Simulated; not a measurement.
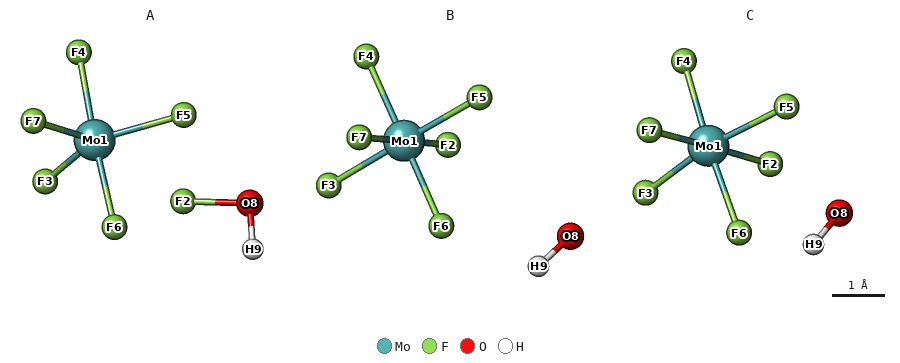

3 geometries from one relaxation of MoHOF₆ (multiplicity 2), in shuffled order. A ball-and-stick model, seen from a free direction.

The run was meant to prepare an end point of a later path (reaction) calculation, from a guessed geometry; whether the relaxed structure still is that end point isn't judged here.

Method: UKS PBE/def2-SVP. Settings: collinear spin; force threshold 0.03 eV/Å; at most 50 steps.

### Order the frames from highest to lowest energy.

A, C, B. They are steps 0, 8, 19, at +190.0 kJ/mol, +109.5 kJ/mol relative to the last. The atom that moves furthest after the best rigid fit is F2 (1.29 Å). By element the largest moves are F 1.29 Å, O 0.87 Å, H 0.67 Å, Mo 0.43 Å. Some distances before and after: F2–O8 1.346 → 3.046 Å, Mo1–F2 2.959 → 1.838 Å, Mo1–F4 1.881 → 1.841 Å, Mo1–F6 1.891 → 1.857 Å. New bonds form, among them: Mo1–F2 (2.96 → 1.84 Å). Bonds break, among them: F2–O8 (1.35 → 3.05 Å). Among the angles between lasting bonds that change: F3–Mo1–F5 138.3° → 179.1°, F5–Mo1–F7 115.0° → 90.0°, F3–Mo1–F7 106.7° → 89.7°. After 18 accepted moves (19 points after the start) the energy has fallen by 190.0 kJ/mol. The largest force component goes from 2.9 to 0.027 eV/Å. The line search rejected the trial step at point 18 of the run, counted from 0. The forces were under the threshold at step 17 (counted from 0), but the run went on from there. Cost: 2 min on 4 threads of Intel(R) Xeon(R) Platinum 8259CL CPU @ 2.50GHz (Skylake/Cascade Lake), with other jobs on the host, peak memory 0.42 GiB.

Limits of the set-up: the start holds two separate molecules, 2.8 Å apart at their closest, whose relative position is a soft coordinate and is computed without a dispersion correction.
